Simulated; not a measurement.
## Run report: SiH₃, geometry relaxation

- system: SiH₃, multiplicity 2
- method: PBE0/def2-SVP, UKS

Figures and captions count atoms from 1; the log counts them from 0 in places.

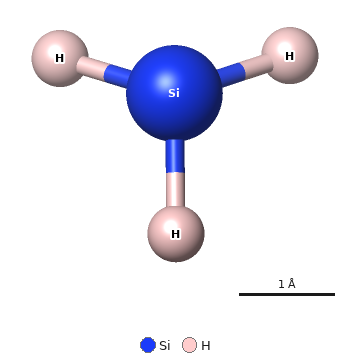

**Figure 1.** The structure as given in the input (ball-and-stick view, seen at a tilt).

Summary

```tsv
quantity	value
outcome	converged
total energy	−291.006775 hartree
basis functions	33
largest force	0.009 eV/Å
⟨S²⟩	0.752
SCF solution under orbital rotations	stable
dipole moment	0.03 D
hardware	8 threads of Arm Neoverse V2, 24 GiB of memory available, shared host
wall time	0.58 s (CPU time 2.9 s)
peak memory	0.091 GiB
```

Input file
```yaml
crystal:
  periodic: [false, false, false]
  atoms:
    - {symbol: Si, position_ang: [0.660040, -2.085920, 0.297480]}
    - {symbol: H, position_ang: [1.404530, -2.417500, 1.542160]}
    - {symbol: H, position_ang: [1.628750, -2.008150, -0.829180]}
    - {symbol: H, position_ang: [-0.310500, -3.177580, 0.015050]}
basis:
  gaussian:
    orbitals: def2-SVP
magnetization:
  spin_polarized: true
  initial_magnetization: 1
hamiltonian:
  xc: {name: PBE0}
relax: {}
```

Command:
```bash
dft run run.yaml --threads 8 --pin off --max-ram 17400MiB --events-out events.jsonl --progress --plain --runs-dir runs
```

Log
```
The last accepted step is kept in runs//last_step.txt (removed where the run ends without a failure and the disk answers)
Functional definition: PBE0
  name "PBE0"
  parameter a = 0.25
  parameter kappa = 0.804
  parameter beta = 0.06672455060314922
  exchange = (1 - a)*pbe_x(kappa = kappa, mu = beta*pi^2/3) + a*exact_x
  correlation = pbe_c(beta = beta)
338 factors; integrals over basis functions are off by at most 1.2e-4 eV
mean field evaluation 1: about -7918.4314 eV, gradient 5.3e0 eV
mean field evaluation 2: about -7918.6527 eV, gradient 1.7e0 eV
mean field evaluation 4: about -7918.6808 eV, gradient 6.4e-2 eV
mean field evaluation 8: about -7918.6807 eV, gradient 9.2e-4 eV
mean field -7918.68069746 eV, -291.0061481572 hartree, gradient 1.9e-5 eV, S^2 0.752147; 0 other end points of the search recorded, 0 dependent functions left out
the calculation of the forces begins
reference -7918.68071686 eV, -291.0061488699 hartree; 9, 8 occupied and 24, 25 virtual orbitals, 338 factors
relax step   1: F+E_penalty+E_count = -7918.68069746 eV  Δ(F+E_penalty+E_count) = +0.000e0 eV  max|allowed force component| = 2.238e-1 eV/Å  Δτ_max = 0.0000 Å  (20 SCF iters, accepted)
these checks for a lower state are left out or cut short: starts, cluster_reference, orbital_swaps, neighbouring_geometries, increment
338 factors; integrals over basis functions are off by at most 1.3e-4 eV
mean field evaluation 16: about -7918.6965 eV, gradient 2.7e-5 eV
mean field -7918.69651378 eV, -291.0067293963 hartree, gradient 2.7e-5 eV, S^2 0.752527; 0 other end points of the search recorded, 0 dependent functions left out
the calculation of the forces begins
reference -7918.69653303 eV, -291.0067301037 hartree; 9, 8 occupied and 24, 25 virtual orbitals, 338 factors
relax step   2: F+E_penalty+E_count = -7918.69651378 eV  Δ(F+E_penalty+E_count) = -1.582e-2 eV  max|allowed force component| = 7.098e-2 eV/Å  Δτ_max = 0.0606 Å  (22 SCF iters, accepted)
these checks for a lower state are left out or cut short: starts, cluster_reference, orbital_swaps, neighbouring_geometries, increment
338 factors; integrals over basis functions are off by at most 1.3e-4 eV
mean field -7918.69773159 eV, -291.0067741497 hartree, gradient 8.4e-6 eV, S^2 0.752435; 0 other end points of the search recorded, 0 dependent functions left out
the calculation of the forces begins
reference -7918.69775086 eV, -291.0067748582 hartree; 9, 8 occupied and 24, 25 virtual orbitals, 338 factors
relax step   3: F+E_penalty+E_count = -7918.69773159 eV  Δ(F+E_penalty+E_count) = -1.218e-3 eV  max|allowed force component| = 7.291e-3 eV/Å  Δτ_max = 0.0119 Å  (22 SCF iters, accepted)
338 factors; integrals over basis functions are off by at most 1.3e-4 eV
mean field evaluation 32: about -7918.6977 eV, gradient 1.0e-3 eV
```

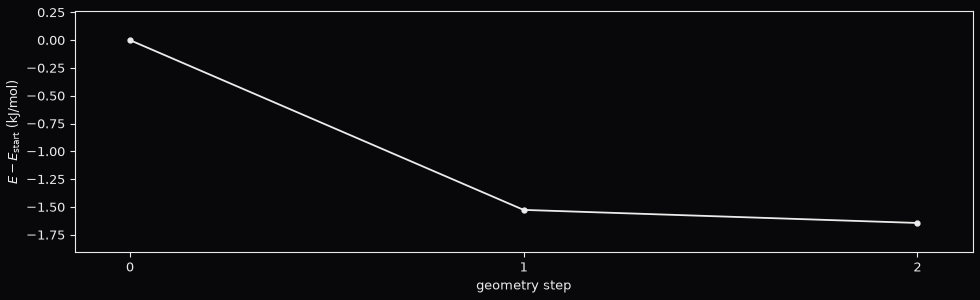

**Figure 2.** Progress of the relaxation, step by step (the first geometry is step 0 here and step 1 in the log).

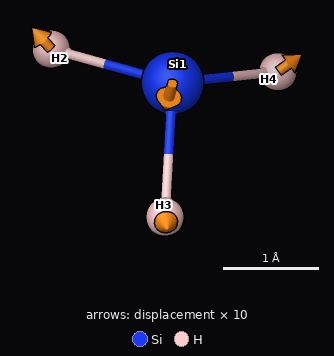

**Figure 3.** The starting structure with the displacements as orange arrows, magnified 10 times (ball-and-stick view, seen at a tilt). The two geometries are laid on each other by the best rigid fit. Over 2 geometry steps the energy falls by 1.64 kJ/mol. The largest force component goes from 0.22 to 0.0073 eV/Å. The largest move after the best rigid fit is that of Si1, 0.049 Å. Largest moves by element: Si 0.049 Å, H 0.034 Å. Distances before and after: Si1–H2 1.488 → 1.494 Å. Among the angles that change: H2–Si1–H3 108.6° → 111.3°. (Atoms are counted from 1 in the order of the input.)

```
mean field -7918.69773159 eV, -291.0067741497 hartree, gradient 8.4e-6 eV, S^2 0.752435; 1 other end points of the search recorded, 0 dependent functions left out
the calculation of the forces begins
reference -7918.69775086 eV, -291.0067748582 hartree; 9, 8 occupied and 24, 25 virtual orbitals, 338 factors
Total energy: -7918.69775086 eV, -291.0067748582 hartree
Atom 0 at     0.683710    -2.128097     0.291884 Å, force     0.003201    -0.005156    -0.001026 eV/Å
Atom 1 at     1.406313    -2.401444     1.570966 Å, force    -0.003823     0.001062    -0.007291 eV/Å
Atom 2 at     1.636257    -1.982687    -0.850274 Å, force    -0.005453    -0.001355     0.006797 eV/Å
Atom 3 at    -0.343460    -3.176922     0.012934 Å, force     0.006075     0.005449     0.001521 eV/Å
Dipole moment:    -0.003167     0.005741     0.000700 e Å
```

Trajectory as extended XYZ (Å, eV, eV/Å), 3 frames, from step=1 to step=3
```
4
Properties=species:S:1:pos:R:3:forces:R:3 step=1 energy=-7918.68070
Si    0.6600   -2.0859    0.2975    0.1286  -0.2238  -0.0331
H     1.4045   -2.4175    1.5422    0.0277   0.0898   0.1990
H     1.6287   -2.0082   -0.8292    0.0620   0.1533  -0.1459
H    -0.3105   -3.1776    0.0150   -0.2183  -0.0192  -0.0200
4
Properties=species:S:1:pos:R:3:forces:R:3 step=2 energy=-7918.69651
Si    0.6895   -2.1384    0.2905   -0.0189   0.0344   0.0041
H     1.4069   -2.3975    1.5785   -0.0193  -0.0172  -0.0706
H     1.6384   -1.9762   -0.8559   -0.0329  -0.0400   0.0568
H    -0.3520   -3.1770    0.0123    0.0710   0.0228   0.0097
4
Properties=species:S:1:pos:R:3:forces:R:3 step=3 energy=-7918.69773
Si    0.6837   -2.1281    0.2919    0.0032  -0.0052  -0.0010
H     1.4063   -2.4014    1.5710   -0.0038   0.0011  -0.0073
H     1.6363   -1.9827   -0.8503   -0.0055  -0.0014   0.0068
H    -0.3435   -3.1769    0.0129    0.0061   0.0054   0.0015
```

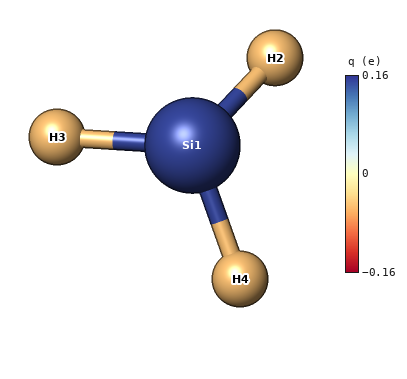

**Figure 4.** Mulliken charges, as the colour of each atom (ball-and-stick view, seen at a tilt; atoms are numbered from 1 in the order of the input; Mulliken charges depend strongly on the basis). By element: Si +0.15 and H −0.05 e.
